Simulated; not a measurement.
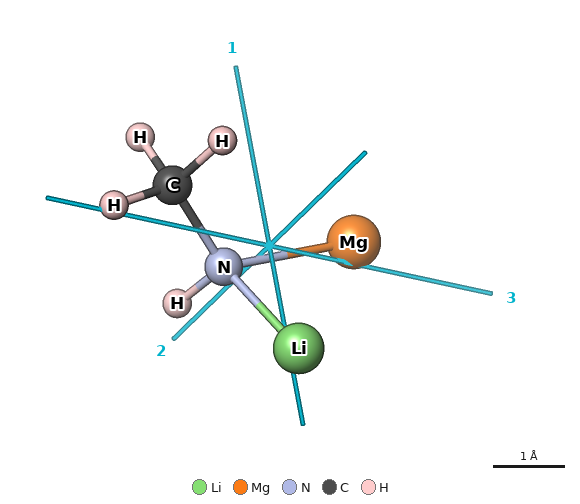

The three principal axes of inertia are drawn and numbered. Atoms fade into the background with distance from the viewer. Computed geometry: PBE-D4/def2-SVP optimisation. No frequency run is at hand to confirm it as a minimum. Masses are those of the most abundant isotopes; constants are for the rigid equilibrium geometry.

> Which line is the a axis (least moment of inertia), which b and which c?

a is line 3, b is line 1, c is line 2; the moments are 43.1, 110, 139 u Å².

> Classify the rotor and give the rotational constants (MHz).

An asymmetric top (C1): A = 11737, B = 4598, C = 3641 MHz. Ray's parameter κ is −0.76, nearer the prolate limit.

Cost: the run behind this (8 atoms in its input) took 38 s of wall time on 2 threads of Arm Neoverse V2. The host was shared, and the program was a development build.
